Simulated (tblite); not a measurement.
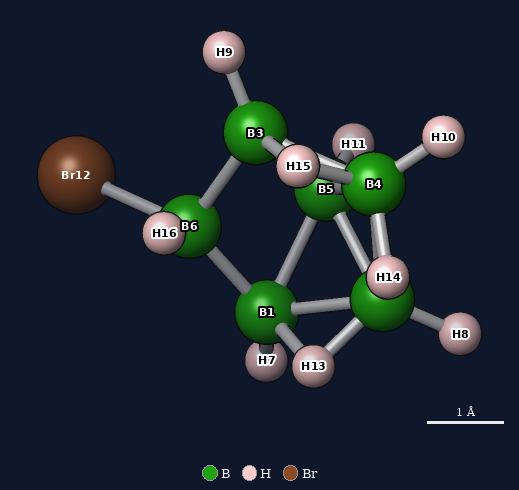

The input geometry (ball-and-stick view, seen at a tilt; atoms are numbered from 1 in the order of the input).

**B6H9Br: saddle-point search**

- system: B6H9Br (nido-B6H10 (Br for H, site c on B))
- method: GFN2-xTB saddle search (eigenvector following) and harmonic vibrations, gas phase (tblite 0.8.0)

## Output
```
step      E/eV     max force
  0    -436.13965   0.0269
  1    -436.14005   0.0022
lowest wavenumbers (cm-1): -294.6 139.8 174.9 243.7 313.6 376.1
```

## Trajectory as extended XYZ (Å, eV, eV/Å), 2 frames, from step=0 to step=1
```
16
Properties=species:S:1:pos:R:3:forces:R:3 step=0 energy=-436.13965
B    -0.8512   -1.2984    0.0273    0.0010   0.0250  -0.0100
B    -1.0826    0.1585    1.0219   -0.0010  -0.0040  -0.0010
B     1.1186    0.5358   -0.7464    0.0150   0.0200   0.0090
B     0.1571    1.4282    0.4597   -0.0020  -0.0090   0.0060
B     0.5697   -0.2964    0.6190   -0.0040  -0.0050  -0.0030
B     0.2432   -0.9672   -1.1355   -0.0050  -0.0010   0.0160
H    -1.2352   -2.3229    0.4501   -0.0100  -0.0240   0.0070
H    -1.5708    0.2025    2.0885   -0.0030   0.0000  -0.0130
H     2.1502    0.8239   -1.2137   -0.0110   0.0030   0.0000
H     0.5708    2.2904    1.1410    0.0050  -0.0010  -0.0030
H     1.3254   -0.8002    1.3616    0.0010   0.0100   0.0020
Br    1.3446   -2.3684   -2.0051    0.0110  -0.0130  -0.0060
H    -1.8578   -0.3800    0.1511    0.0100   0.0190  -0.0040
H    -1.1282    1.4243    0.5028    0.0080  -0.0150   0.0160
H     0.3319    1.7008   -0.7722    0.0000   0.0050  -0.0090
H    -0.0859   -0.1309   -1.9502   -0.0160  -0.0090  -0.0060
16
Properties=species:S:1:pos:R:3:forces:R:3 step=1 energy=-436.14005
B    -0.8556   -1.2975    0.0248   -0.0010   0.0000   0.0000
B    -1.0807    0.1557    1.0229   -0.0010   0.0000   0.0000
B     1.1097    0.5376   -0.7534   -0.0010   0.0000  -0.0020
B     0.1582    1.4263    0.4625    0.0000   0.0010   0.0000
B     0.5715   -0.2962    0.6186    0.0000   0.0000   0.0000
B     0.2459   -0.9759   -1.1304    0.0000   0.0000   0.0010
H    -1.2484   -2.3196    0.4487    0.0000   0.0010   0.0000
H    -1.5760    0.1914    2.0860    0.0000   0.0000  -0.0010
H     2.1372    0.8302   -1.2263    0.0000   0.0000   0.0010
H     0.5820    2.2874    1.1391    0.0000  -0.0010  -0.0010
H     1.3295   -0.7932    1.3633    0.0000   0.0000   0.0000
Br    1.3518   -2.3752   -1.9974    0.0000   0.0000   0.0000
H    -1.8516   -0.3689    0.1385    0.0010   0.0000   0.0010
H    -1.1250    1.4269    0.5203    0.0010   0.0000   0.0000
H     0.3198    1.7002   -0.7727    0.0000   0.0000   0.0010
H    -0.0684   -0.1294   -1.9446    0.0000   0.0000   0.0010
```

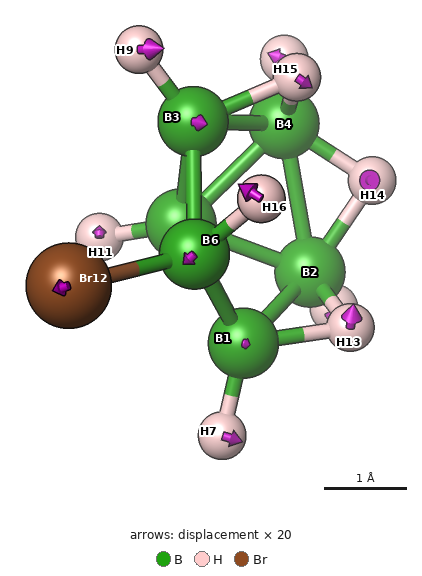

The starting structure with the displacements as pink arrows, magnified 20 times (ball-and-stick view, seen at a tilt). The two geometries are laid on each other by the best rigid fit. The largest move after the best rigid fit is that of H9, 0.019 Å. Largest moves by element: H 0.019 Å, Br 0.012 Å, B 0.011 Å. Among the contacts that change: B1–B5 1.837 → 1.842 Å. The energy falls by 0.04 kJ/mol in 1 geometry step. Largest force component: 0.025 eV/Å at the start, 0.002 eV/Å at the end. (Atoms are counted from 1 in the order of the input.)

This output came from the following input.

## The input
```
{"job": {"xc": "GFN2-xTB", "basis": "xTB", "kind": "saddle"}, "charge": 0, "multiplicity": 1}
B     -0.851210    -1.298437     0.027295
B     -1.082585     0.158495     1.021929
B      1.118558     0.535811    -0.746371
B      0.157145     1.428224     0.459657
B      0.569687    -0.296369     0.618980
B      0.243169    -0.967242    -1.135511
H     -1.235217    -2.322887     0.450128
H     -1.570759     0.202509     2.088494
H      2.150249     0.823866    -1.213651
H      0.570817     2.290449     1.141034
H      1.325403    -0.800173     1.361563
Br     1.344617    -2.368424    -2.005097
H     -1.857775    -0.380046     0.151111
H     -1.128190     1.424314     0.502819
H      0.331941     1.700785    -0.772214
H     -0.085852    -0.130874    -1.950165
```

The first line tells a small driver script what to run in tblite; the rest is the geometry in Å.

Run as:
```bash
OMP_NUM_THREADS=1 python <driver script> task.json out
```

## Results in brief

| quantity | value |
| --- | --- |
| outcome | converged |
| total energy | −436.1400 eV |
| point group | C1 |
| hardware | 1 CPU thread, shared host |
| wall time | 1.8 s |
| peak memory | 0.18 GiB |

Hardware used: one thread of Arm Neoverse V1. The machine was shared with other jobs.
